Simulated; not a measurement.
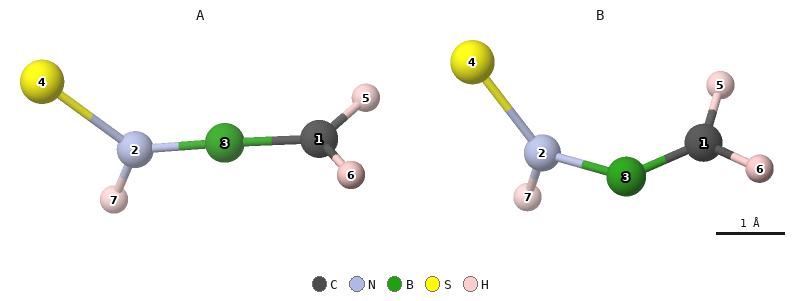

Two geometries of CH3BNS (charge −1), drawn at one scale. One is the start of a relaxation, the other its converged end. A ball-and-stick model, seen at a tilt.

Computed with RKS PBE-D4/def2-SVPD. Settings: force threshold 0.03 eV/Å; at most 250 steps.

Which of the two is the end point?

Structure A is the relaxed one. The atom that moves furthest after the best rigid fit is H5 (0.70 Å). Largest moves by element: H 0.70 Å, B 0.63 Å, S 0.55 Å, C 0.24 Å, N 0.12 Å. Some distances before and after: C1–B3 1.251 → 1.421 Å, N2–B3 1.452 → 1.359 Å, N2–S4 1.760 → 1.801 Å. Bond angles that change, for instance: C1–B3–N2 131.2° → 177.6°, S4–N2–H7 124.2° → 111.6°, B3–N2–H7 111.5° → 118.7°. Over 7 accepted moves (9 points after the start) the energy falls by 44.6 kcal/mol. Largest force component: 11 eV/Å at the start, 0.029 eV/Å at the end. The line search rejected the trial steps at points 4, 8 of the run, counted from 0.

A run of the calculation behind this (7 atoms in its input) took 21 s (wall time) on 2 threads of Arm Neoverse V2. Command: `dft run in.yaml --threads 2 --pin off --events-out ev --progress --plain --max-ram 4352MiB`. The host was shared, so the time is rough. The program was a development build.
